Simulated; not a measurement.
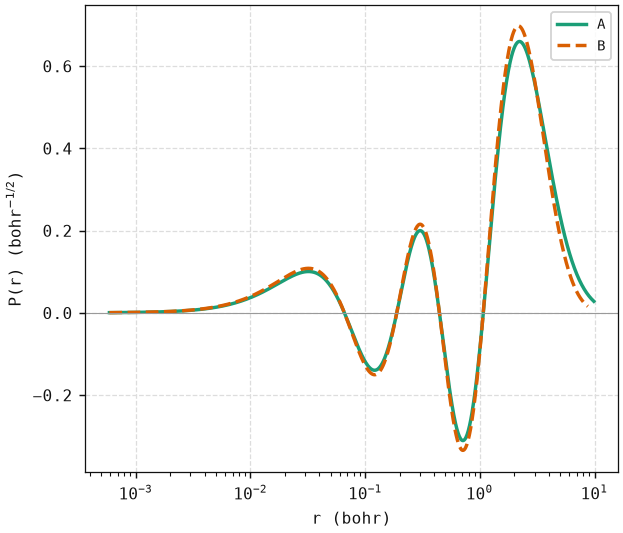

Two charge states of astatine were computed: At in [Xe] 4f14 5d10 6s2 6p5 (high spin); At⁻ in [Rn]. Method: scalar-relativistic Kohn-Sham, PBEsol, spin-polarised, spherical densities, point nucleus; computed with the in-house radial solver.

The plot shows P(r) = r R(r) of the 6p down orbital in both runs (large components where relativistic).

Assign A and B.

A is At⁻ in [Rn] (⟨r⟩ = 2.87 bohr, eigenvalue −0.0457 eV); B is At in [Xe] 4f14 5d10 6s2 6p5 (high spin) (⟨r⟩ = 2.64 bohr, eigenvalue −6.39 eV). Fewer electrons screen less, so the orbital shrinks.

Run times: of two timed runs behind this, the shorter took 0.38 s of wall time and the longer 0.43 s, on one thread (processor not recorded).
